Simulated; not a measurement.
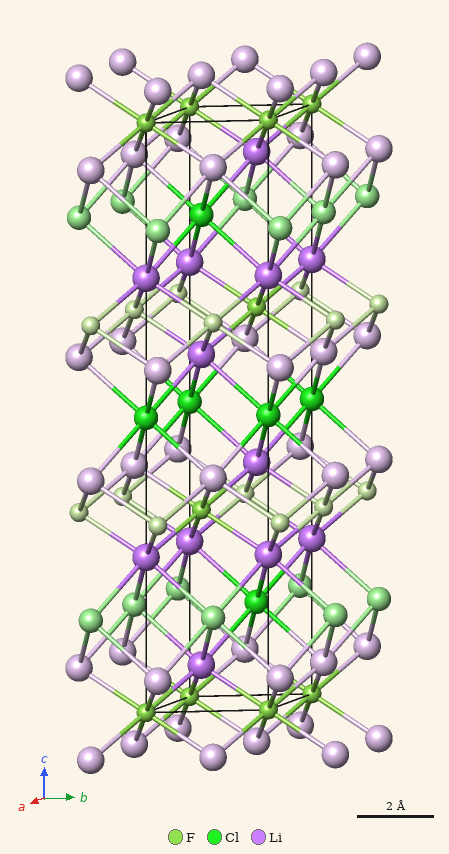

The crystal in a ball-and-stick representation, seen slightly off an axis. The edges of the conventional unit cell are marked. The bonded neighbours beyond the faces are included, in fainter colours.

Li$_{2}$ClF, space group R-3m (No. 166), a = 3.288 Å, b = 3.288 Å, c = 15.791 Å, α = 90.00°, β = 90.00°, γ = 120.00°. The structure comes from a structure type filled with these elements by a generator (whether the compound takes this form wasn't checked). Earlier steps of the study may have refined or changed the cell and positions. It was run through an electronic-structure code as a DFT input.

This one geometry was computed with an electronic-structure code (DFT, plane waves, PAW) at four levels of theory: r2SCAN, HSE06, PBE and PBE0. It was relaxed beforehand with r2SCAN.

How does the band gap change with the level of theory?

Answer. PBE: a gap of 4.86 eV, direct; r2SCAN: a gap of 5.57 eV, direct; HSE06: a gap of 6.31 eV, direct; PBE0: a gap of 7.04 eV, direct.

Collect the results in a table.

Answer.
| level | cutoff (eV) | k-mesh of the run's cell | gap (eV) | pressure (GPa) |
| --- | --- | --- | --- | --- |
| r2SCAN | 500 | 10×10×10 | 5.57 | 0.0 |
| HSE06 | 420 | 6×6×6 | 6.31 | 0.2 |
| PBE | 420 | 10×10×10 | 4.86 | 1.5 |
| PBE0 | 420 | 6×6×6 | 7.04 | 0.2 |

Gaps are taken on the k-mesh, the band path or extra points of each run.

Wall time of the runs with 4 atoms in the input: PBE band structure, 5 s; r2SCAN single point, 8.9 s; HSE06 single point, 2.3 min; PBE0 single point, 2.6 min. They ran on 2 threads (processor not recorded). This isn't a like-for-like benchmark. The program was a development build.
